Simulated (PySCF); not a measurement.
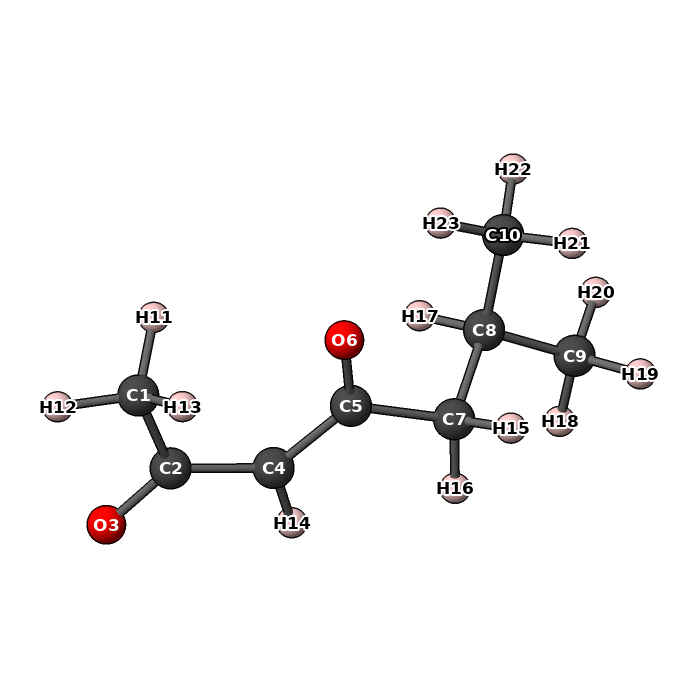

The questions are on IAO charges. State: charge −1, singlet. The computed structure is the end point of a PBE0-D3(BJ)/def2-SVP optimisation. No frequency run is at hand to confirm it as a minimum. Level of theory: PBE0/pcSseg-1 in acetonitrile (IEF-PCM) (PySCF 2.14.0).

List the IAO charges.

| atom | value (e) |
| --- | --- |
| C1 | −0.46 |
| C2 | 0.34 |
| O3 | −0.62 |
| C4 | −0.44 |
| C5 | 0.30 |
| O6 | −0.63 |
| C7 | −0.29 |
| C8 | −0.08 |
| C9 | −0.41 |
| C10 | −0.42 |
| H11 | 0.15 |
| H12 | 0.13 |
| H13 | 0.15 |
| H14 | 0.12 |
| H15 | 0.13 |
| H16 | 0.12 |
| H17 | 0.12 |
| H18 | 0.13 |
| H19 | 0.13 |
| H20 | 0.13 |
| H21 | 0.12 |
| H22 | 0.13 |
| H23 | 0.15 |

The PBE0/pcSseg-1 NMR shielding run behind this (23 atoms in its input) took 50 s of wall time on one thread of Arm Neoverse V1, with a peak memory of 1.3 GiB. The host was shared with other jobs, which can slow a run.
